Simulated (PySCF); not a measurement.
## Geometry relaxation, with input and output: CH₄F₂Si

CH₄F₂Si, computed with PBE0-D3(BJ)/def2-SVP geometry optimisation, gas phase (PySCF 2.14.0).

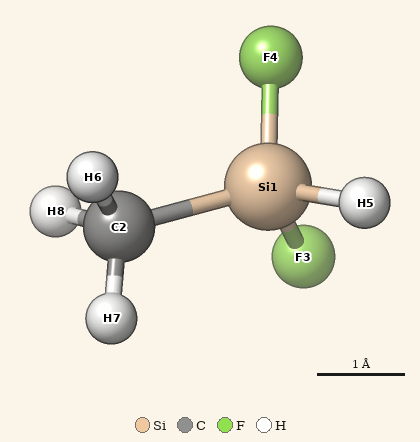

The starting structure (ball-and-stick view, seen at a tilt; atoms are numbered from 1 in the order of the input).

## Summary

```tsv
quantity	value
outcome	converged
total energy	−529.185942 hartree
dipole moment	2.28 D
point group	Cs
hardware	1 CPU thread, shared host
wall time	18 s
peak memory	0.41 GiB
```

## The input
```
{"job": {"xc": "PBE0", "basis": "def2-SVP", "d3": "d3bj", "grid": 2, "kind": "geom", "shake": 0.01}, "charge": 0, "multiplicity": 1}
Si    -0.829839     0.062561     0.150894
C      1.008365    -0.074233    -0.057151
F     -1.453059     1.092613    -0.961447
F     -1.527810    -1.284353    -0.264940
H     -1.385677     0.479762     1.416978
H      1.424585    -0.798461     0.627991
H      1.527636     0.872399     0.130658
H      1.281876    -0.378841    -1.070883
```

The first line tells a small driver script what to run in PySCF; the rest is the geometry in Å.

Run as:
```bash
OMP_NUM_THREADS=1 python <driver script> task.json out
```

## What the program printed
```
step   0  E = -529.18132204  max force = 0.035104
step   1  E = -529.18212209  max force = 0.029061
step   2  E = -529.18569385  max force = 0.010053
step   3  E = -529.18593175  max force = 0.001174
step   4  E = -529.18594194  max force = 0.000225
optimisation converged
```

## Trajectory as extended XYZ (Å, eV, eV/Å), 5 frames, from step=0 to step=4
```
8
Properties=species:S:1:pos:R:3:forces:R:3 step=0 energy=-14399.75723
Si   -0.8298    0.0626    0.1509    0.3598   1.6294  -1.2875
C     1.0084   -0.0742   -0.0571   -0.3015   0.4940  -0.0569
F    -1.4531    1.0926   -0.9615    0.4850  -0.0503   0.4481
F    -1.5278   -1.2844   -0.2649   -0.5810  -1.8051  -0.2020
H    -1.3857    0.4798    1.4170   -0.0118   0.1808   0.8049
H     1.4246   -0.7985    0.6280    0.2385  -0.5532   0.4826
H     1.5276    0.8724    0.1307   -0.0517   0.2369   0.0865
H     1.2819   -0.3788   -1.0709   -0.1373  -0.1324  -0.2756
8
Properties=species:S:1:pos:R:3:forces:R:3 step=1 energy=-14399.77900
Si   -0.8279    0.0896   -0.2895    0.4859  -0.4498   1.4944
C     0.9058   -0.0758    0.3361    0.3224  -0.0465  -0.7032
F    -0.9301    1.1314   -1.5004   -0.0965   0.1454  -0.3739
F    -1.3413   -1.3652   -0.7732   -0.1052   0.2042  -0.2197
H    -1.6253    0.5328    0.8756   -0.5109   0.1119  -0.2698
H     1.0189   -0.7954    1.1602   -0.2362  -0.0295  -0.0102
H     1.3219    0.8870    0.6661   -0.0710   0.0770  -0.0052
H     1.5252   -0.4333   -0.5030    0.2114  -0.0127   0.0876
8
Properties=species:S:1:pos:R:3:forces:R:3 step=2 energy=-14399.87619
Si   -0.8185    0.0844   -0.2390    0.0827  -0.1177   0.5169
C     0.9367   -0.0809    0.3236    0.1139  -0.0351  -0.3373
F    -0.9256    1.1161   -1.4690    0.0157   0.1378  -0.1981
F    -1.3616   -1.3396   -0.7745    0.0042  -0.0035  -0.0491
H    -1.7299    0.5455    0.8379   -0.0483   0.0008  -0.0863
H     1.0318   -0.8028    1.1474   -0.0669  -0.0011   0.0530
H     1.3451    0.8867    0.6531   -0.0586   0.0086   0.0448
H     1.5693   -0.4386   -0.5076   -0.0427   0.0102   0.0560
8
Properties=species:S:1:pos:R:3:forces:R:3 step=3 energy=-14399.88266
Si   -0.8154    0.0847   -0.2227   -0.0059  -0.0042   0.0524
C     0.9410   -0.0821    0.3157    0.0582  -0.0141  -0.0604
F    -0.9158    1.1148   -1.4636    0.0084   0.0331  -0.0237
F    -1.3531   -1.3376   -0.7691   -0.0162  -0.0235  -0.0093
H    -1.7480    0.5472    0.8323   -0.0038   0.0025  -0.0129
H     1.0273   -0.8023    1.1436   -0.0040   0.0128   0.0201
H     1.3416    0.8869    0.6505   -0.0102  -0.0054   0.0299
H     1.5696   -0.4405   -0.5148   -0.0265  -0.0012   0.0039
8
Properties=species:S:1:pos:R:3:forces:R:3 step=4 energy=-14399.88294
Si   -0.8153    0.0843   -0.2211   -0.0030   0.0095  -0.0058
C     0.9426   -0.0823    0.3144    0.0115  -0.0076  -0.0075
F    -0.9147    1.1156   -1.4627    0.0087   0.0040   0.0049
F    -1.3527   -1.3386   -0.7681   -0.0089  -0.0046  -0.0018
H    -1.7508    0.5478    0.8303   -0.0002   0.0009   0.0003
H     1.0281   -0.8010    1.1440    0.0012   0.0035   0.0043
H     1.3417    0.8862    0.6525   -0.0026  -0.0033   0.0087
H     1.5683   -0.4411   -0.5172   -0.0067  -0.0023  -0.0032
```

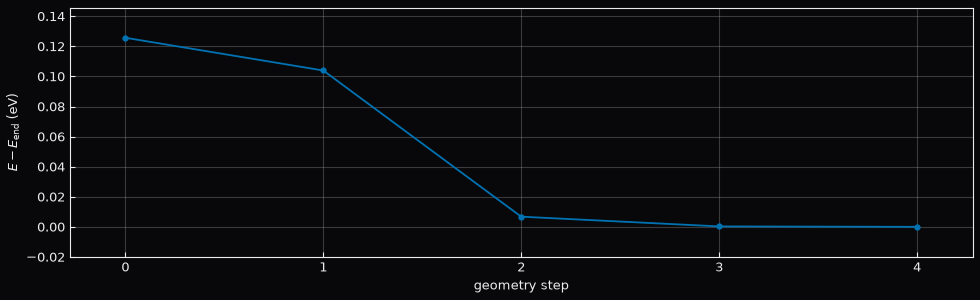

Progress of the relaxation, step by step (steps are counted from 0).

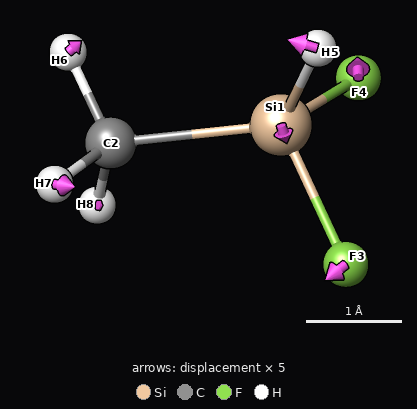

The starting structure with the displacements as pink arrows, magnified 5 times (ball-and-stick view, seen at a tilt). The two geometries are laid on each other by the best rigid fit. The largest move after the best rigid fit is that of H5, 0.072 Å. By element the largest moves are H 0.072 Å, F 0.066 Å, Si 0.048 Å, C 0.016 Å. Distances before and after: Si1–F4 1.573 → 1.616 Å, Si1–H5 1.444 → 1.482 Å, Si1–F3 1.639 → 1.617 Å, C2–H6 1.080 → 1.101 Å. Among the angles that change: F3–Si1–F4 101.0° → 106.3°, C2–Si1–H5 120.1° → 115.1°, F3–Si1–H5 105.5° → 107.8°. After 4 geometry steps the energy has fallen by 0.126 eV. Largest force component: 1.8 eV/Å at the start, 0.011 eV/Å at the end. (Atoms are counted from 1 in the order of the input.)

Hardware: one thread of Intel Xeon Platinum 8259CL. The machine was shared with other jobs.
